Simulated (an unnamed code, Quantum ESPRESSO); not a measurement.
# ZnSe (zinc blende): bulk modulus from a few volumes

How stiff is zinc blende ZnSe under hydrostatic load? Each row relaxes cell and atoms at a set pressure. The phase is followed to these pressures whether or not it stays the stable one.

Calculated with the unnamed code, PBEsol, PAW files of the set soft_1, cutoff 600 eV, Fermi–Dirac smearing 0.02 eV, k-mesh 9×9×9, no spin polarisation, no spin-orbit coupling.

The runs at 30 GPa are left out: their cell edges leave the smooth trend of the others, as when the structure changes.

Reference cell, relaxed at zero pressure with PBEsol (F-43m): a = 3.9833 Å, b = 3.9833 Å, c = 3.9833 Å, α = 60.00°, β = 60.00°, γ = 60.00°.

```csv
atom,x,y,z
Se,0.7500,0.7500,0.7500
Zn,0.0000,0.0000,0.0000
```

```csv
V (Å³/atom),V/V0,P (GPa),E − E0 (meV/atom)
20.9218,0.9363,4.999,21.0
19.8725,0.8893,10.000,69.3
19.0461,0.8523,14.995,133.3
18.3646,0.8218,19.998,207.5
```

V0 = 22.3458 Å³ an atom, where the residual pressure P0 is +0.010 GPa. **Question.** Fit the Birch–Murnaghan law and give the pressure and the energy at V = 24.0215 Å³ an atom, a row left out above.

With the Eulerian strain f = ½[(V0/V)^(2/3) − 1] and F = (P − P0)/[3f(1 + 2f)^(5/2)], the third-order law is the line F = B0 + (3/2) B0 (B′ − 4) f.

```
      f  F (GPa)
0.06988    68.75
0.05620    68.10
0.04067    67.34
0.02244    66.41
```

A straight line through the 4 rows: the means are 0.0473 for f and 67.65 for F, Σ(Δx)² = 0.001251 and ΣΔxΔy = 0.06172, so the slope is 0.06172/0.001251 = 49.339 and the intercept 67.65 − (49.339)(0.0473) = 65.316.

Hence B0 = 65.3 GPa and B′ = 4 + (49.3)/(1.5 × 65.3) = 4.50. For the withheld volume f = −0.02353, F = 64.16 GPa and P = −4.00 GPa, an extrapolation past the fitted rows. The run itself gives −3.99 GPa, so the estimate misses by 0.01 GPa, a rounding's worth.

Integrating the same law gives E − E0 = (9/2) B0 V0 f²[1 + (B′ − 4) f] + P0(V0 − V), with 1 GPa Å³ = 6.2415 meV: 22.3 meV an atom. The run itself gives 22.3 meV, so the estimate misses by 0.0 meV, a rounding's worth.

The same fit over all rows at other levels or in other programs gives B0 = 66 GPa with PBEsol (Quantum ESPRESSO, GBRV).

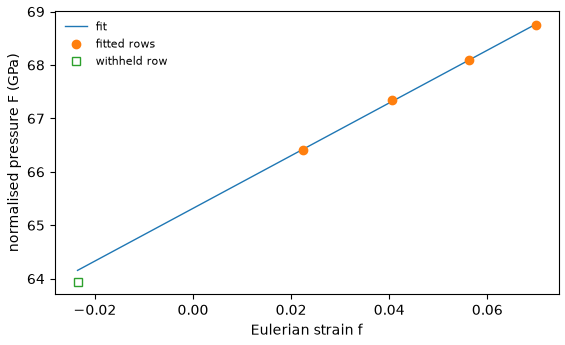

The fitted law, the rows behind it and the withheld row.

Wall times in the study that this comes from, which may hold more runs than are used here (PBEsol, ZnSe, 2 atoms, k-mesh 9×9×9), on shared hosts:

| program | run | cutoff | hardware | runs | wall time |
| --- | --- | --- | --- | --- | --- |
| unnamed code | cell relaxation | 600 eV | 4 threads of AMD EPYC 7B13 (Zen 3) | 1 | 3.8 s |
| unnamed code | cell relaxation and bands | 600 eV | 4 threads of AMD EPYC 7B13 (Zen 3) | 6 | 4.9 to 7.3 s each |

[Logs are printed without paths, hosts, clocks, repeated set-up lines and the standing remarks that a program may print on its own settings, such as how far it seeks lower states.]

[This study's Quantum ESPRESSO runs used version 7.5.]
